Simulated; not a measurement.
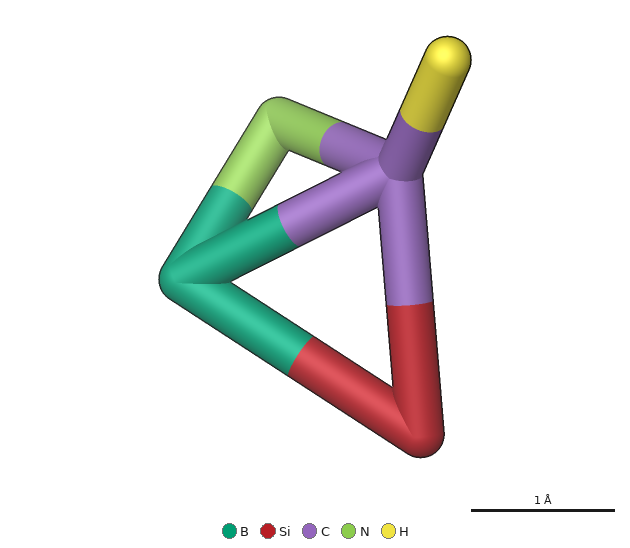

The structure as it stands in the input.

Input:

```yaml
crystal:
  periodic: [false, false, false]
  atoms:
    - {symbol: B, position_ang: [-1.166574, -0.522666, 0.117880]}
    - {symbol: Si, position_ang: [-0.769557, 1.425685, -0.231434]}
    - {symbol: C, position_ang: [0.513317, 0.066029, -0.127790]}
    - {symbol: N, position_ang: [-0.030465, -0.740818, 0.877769]}
    - {symbol: H, position_ang: [1.453268, -0.228220, -0.636426]}
basis:
  gaussian: {orbitals: def2-TZVP}
magnetization: {spin_polarized: true, initial_magnetization: 1}
hamiltonian: {xc: pbe0, dispersion: d4}
relax: {f_tol: 0.005, max_steps: 200}
```

It was started with:

```sh
dft run in.yaml --threads 2 --pin off --events-out ev --progress --plain --max-ram 4352MiB
```

Output (its end):

```
mean field -11086.84350910 eV, -407.4339840271 hartree, gradient 1.8e-5 eV, S^2 0.776057; 3 other end points of the search recorded, 0 dependent functions left out
the calculation of the forces begins
reference -11086.84353431 eV, -407.4339849533 hartree; 17, 16 occupied and 119, 120 virtual orbitals, 816 factors
Total energy: -11086.94184206 eV, -407.4375976967 hartree
Atom 0 at    -1.171865    -0.527648     0.117792 Å, force    -0.000427     0.000826    -0.000376 eV/Å
Atom 1 at    -0.753296     1.398490    -0.213897 Å, force     0.000062    -0.000759    -0.000056 eV/Å
Atom 2 at     0.510127     0.063980    -0.146215 Å, force    -0.000503    -0.000913     0.001110 eV/Å
Atom 3 at    -0.031198    -0.709300     0.863056 Å, force     0.000615     0.000390    -0.000213 eV/Å
Atom 4 at     1.446221    -0.225511    -0.620737 Å, force     0.000253     0.000457    -0.000465 eV/Å
Dipole moment:     0.125245     0.219298    -0.336564 e Å
```

Cost: the PBE0-D4/def2-TZVP run behind this (5 atoms in its input) needed 36 s of wall time on 2 threads of Arm Neoverse V1. The host was shared, and the program was a development build.
